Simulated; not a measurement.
```sh
dft run in.yaml --threads 2 --pin off --events-out ev --progress --plain --max-ram 4352MiB
```

```yaml
crystal:
  periodic: [false, false, false]
  atoms:
    - {symbol: C, position_ang: [0.650509, 0.446644, -1.448857]}
    - {symbol: Si, position_ang: [-0.132407, -0.834901, -0.745304]}
    - {symbol: O, position_ang: [-0.761117, -1.062862, 0.750178]}
    - {symbol: S, position_ang: [-0.270519, -0.245701, 2.126814]}
    - {symbol: H, position_ang: [1.102202, 0.698367, -2.399459]}
    - {symbol: H, position_ang: [-0.588667, 0.998455, 1.716629]}
basis:
  gaussian: {orbitals: def2-TZVPP}
hamiltonian: {xc: pbe, dispersion: d4}
```

Work out the structure from the coordinates.

Formula CH₂OSSi. SMILES: `C#[Si]OS`. It has no ring. Among its groups: Si–O bond. The point group is C1. Coordination: 1 C bent; 1 Si bent; 1 O bent; 1 S bent.

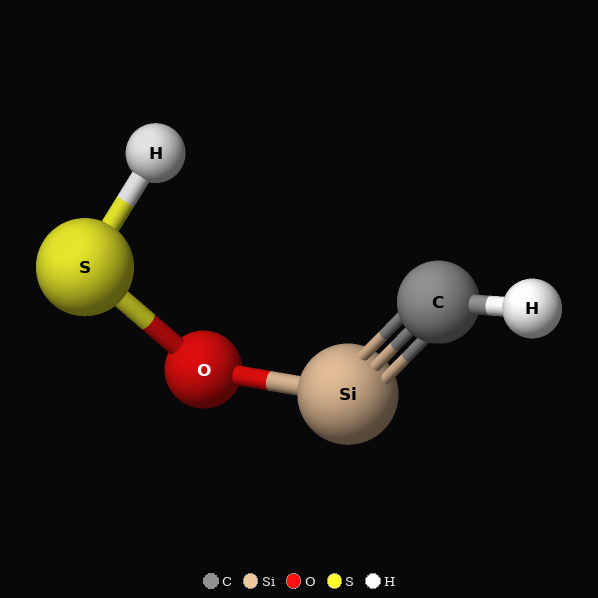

A run of the PBE-D4/def2-TZVPP calculation behind this (6 atoms in its input) took 3.1 s of wall time on 2 threads of Intel Xeon Platinum 8259CL. The host was shared with other jobs. The program was a development build.
